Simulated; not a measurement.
Single-point calculation of CF$_{3}$

System: CF$_{3}$, multiplicity 2.
Method: r2SCAN/def2-SVP, UKS.

The geometry was optimised with r2SCAN/def2-SVP.

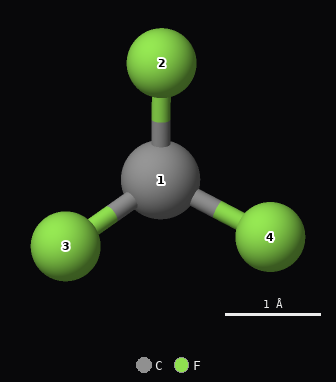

**Figure 1.** The structure (ball-and-stick view, seen on its broad side; atoms are numbered from 1 in the order of the input). Bond lengths as drawn: C–F 1.32 Å.

Input
```yaml
crystal:
  periodic: [false, false, false]
  atoms:
    - {symbol: C, position_ang: [-0.001803, 0.824795, -0.737450]}
    - {symbol: F, position_ang: [-0.074061, 1.796883, 0.151147]}
    - {symbol: F, position_ang: [1.025050, 0.994214, -1.547858]}
    - {symbol: F, position_ang: [-1.129156, 0.710529, -1.412689]}
basis:
  gaussian: {orbitals: def2-SVP}
magnetization: {spin_polarized: true, initial_magnetization: 1}
hamiltonian: {xc: r2scan}
```

Machine: 8 threads of Arm Neoverse V2, 24 GiB of memory available, shared host.

Launch command:
```bash
dft run job.yaml --threads 8 --pin off --max-ram 17400MiB --events-out events.jsonl --progress --plain --runs-dir runs
```

Output
```
Functional definition: r2SCAN
  name "r2SCAN"
  parameter k0 = 0.174
  parameter k1 = 0.065
  parameter a1 = 4.9479
  exchange = r2scan_x(k0 = k0, k1 = k1, a1 = a1)
  correlation = r2scan_c
602 factors; their error is unknown
mean field evaluation 1: about -9173.4071 eV, gradient 2.1e1 eV
mean field evaluation 2: about -9171.8815 eV, gradient 3.1e1 eV
mean field evaluation 4: about -9174.6824 eV, gradient 5.7e-1 eV
mean field evaluation 8: about -9174.6445 eV, gradient 7.9e-2 eV
mean field -9174.64452719 eV, -337.1619675769 hartree, gradient 1.9e-5 eV, S^2 0.752259; 0 other end points of the search recorded, 0 dependent functions left out
reference -9174.64453053 eV, -337.1619676996 hartree; 17, 16 occupied and 39, 40 virtual orbitals, 602 factors
Total energy: -9174.64453053 eV, -337.1619676996 hartree
```

Results in brief

- outcome: converged
- total energy: −337.161968 hartree
- basis functions: 56
- ⟨S²⟩: 0.752
- SCF solution under orbital rotations: stable
- wall time: 0.7 s (CPU time 3.3 s)
- peak memory: 0.14 GiB
